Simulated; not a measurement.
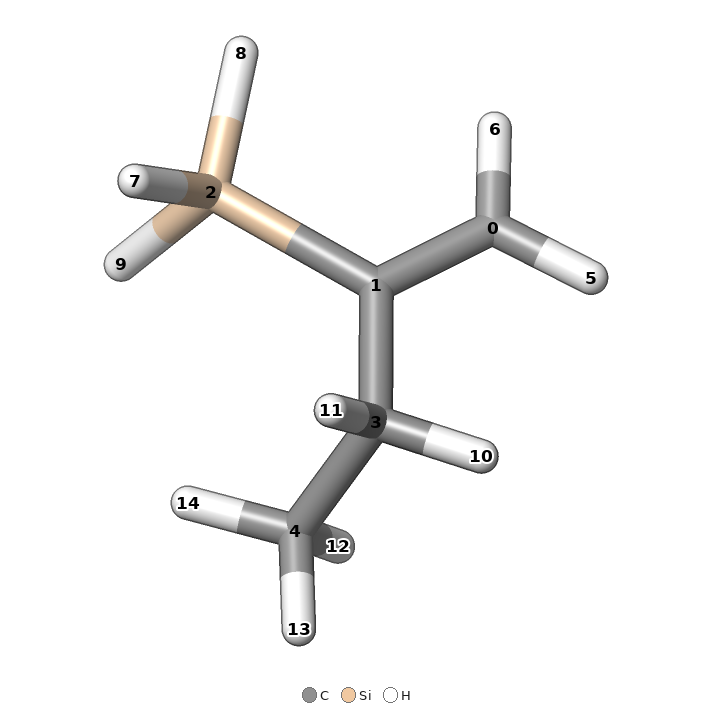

The structure as it stands in the input. Atoms are numbered from 0, in the order of the input.

The calculation was set up as follows.

```yaml
crystal:
  periodic: [false, false, false]
  atoms:
    - {symbol: C, position_ang: [0.108945, 1.057262, 1.645123]}
    - {symbol: C, position_ang: [-0.202093, 0.288210, 0.602313]}
    - {symbol: Si, position_ang: [-1.624441, 0.798679, -0.501362]}
    - {symbol: C, position_ang: [0.553519, -0.977607, 0.305704]}
    - {symbol: C, position_ang: [1.257759, -0.957659, -1.046126]}
    - {symbol: H, position_ang: [0.923060, 0.796441, 2.319326]}
    - {symbol: H, position_ang: [-0.431204, 1.970481, 1.873248]}
    - {symbol: H, position_ang: [-2.588704, -0.327219, -0.649061]}
    - {symbol: H, position_ang: [-2.314613, 1.968318, 0.101631]}
    - {symbol: H, position_ang: [-1.166284, 1.167783, -1.868858]}
    - {symbol: H, position_ang: [1.284918, -1.153912, 1.101766]}
    - {symbol: H, position_ang: [-0.143553, -1.824146, 0.329402]}
    - {symbol: H, position_ang: [1.968935, -0.130389, -1.102353]}
    - {symbol: H, position_ang: [1.803977, -1.888509, -1.212984]}
    - {symbol: H, position_ang: [0.547879, -0.838633, -1.868571]}
basis:
  gaussian: {orbitals: def2-SVP}
hamiltonian: {xc: {name: BLYP}, dispersion: d3bjatm}
md: {timestep: 0.5 fs, n_steps: 50, ensemble: nvt_nose_hoover, temperature: 1500, initial_velocities: maxwell_boltzmann, seed: 127}
```

It was started with:

```sh
dft run in.yaml --threads 4 --pin off --events-out ev --progress --plain --max-ram 10444MiB
```

Result (its end):

```
mean field -12178.33981690 eV, -447.5457334959 hartree, gradient 2.4e-5 eV, S^2 0.000000; 1 other end points of the search recorded, 0 dependent functions left out
the calculation of the forces begins
reference -12178.34018011 eV, -447.5457468436 hartree; 24, 24 occupied and 100, 100 virtual orbitals, 1408 factors
md step    50: t =    25.00 fs  T =   881.3 K  F+E_penalty+E_count = -12179.04441400 eV  E_kin = 1.480976 eV  conserved = -12177.59869567 eV  (30 SCF iters, 3 dispersion substeps)
Total energy: -12179.04477721 eV, -447.5716403093 hartree
Atom 0 at     0.086596     1.104064     1.598238 Å, force    -4.090248    -0.722348    -1.245891 eV/Å
Atom 1 at    -0.331770     0.094111     0.726966 Å, force     1.413274     1.173213    -0.299809 eV/Å
Atom 2 at    -1.625357     0.854988    -0.523448 Å, force    -0.236953    -0.577007    -0.123744 eV/Å
Atom 3 at     0.716040    -1.034187     0.392834 Å, force    -2.401756     0.775476    -3.104552 eV/Å
Atom 4 at     1.218928    -0.964350    -1.111920 Å, force    -0.357647     1.124549    -0.414976 eV/Å
Atom 5 at     0.931924     1.000055     2.225494 Å, force     1.380484     0.049621     0.984913 eV/Å
Atom 6 at    -0.746270     1.887138     1.813869 Å, force     1.787196    -0.636247    -0.101269 eV/Å
Atom 7 at    -2.945213     0.124988    -0.786078 Å, force     0.527414    -0.109018     0.049776 eV/Å
Atom 8 at    -2.067994     2.188622    -0.047722 Å, force     0.021628     0.215392     0.363063 eV/Å
Atom 9 at    -0.971874     1.162264    -1.855931 Å, force    -0.072049    -0.252661     0.185090 eV/Å
Atom 10 at     1.481803    -0.886293     1.045925 Å, force     3.106273     0.806245     2.132015 eV/Å
Atom 11 at     0.493439    -2.065719     0.589943 Å, force    -1.358111    -1.082446     0.241889 eV/Å
Atom 12 at     1.940860    -0.079191    -1.183623 Å, force    -0.855812    -0.582913    -0.260926 eV/Å
Atom 13 at     1.805063    -1.842199    -1.481683 Å, force    -0.307617     0.013576     0.443766 eV/Å
Atom 14 at     0.325831    -0.809275    -1.862179 Å, force     1.443925    -0.195433     1.150657 eV/Å
Dipole moment:     0.213793    -0.109615     0.100301 e Å
```

The calculation finished and met its thresholds.

The calculation behind this (15 atoms in its input) needed 44 s of wall time on 4 threads of Intel Xeon Platinum 8488C. The host was shared, so the time is rough. The program was a development build.
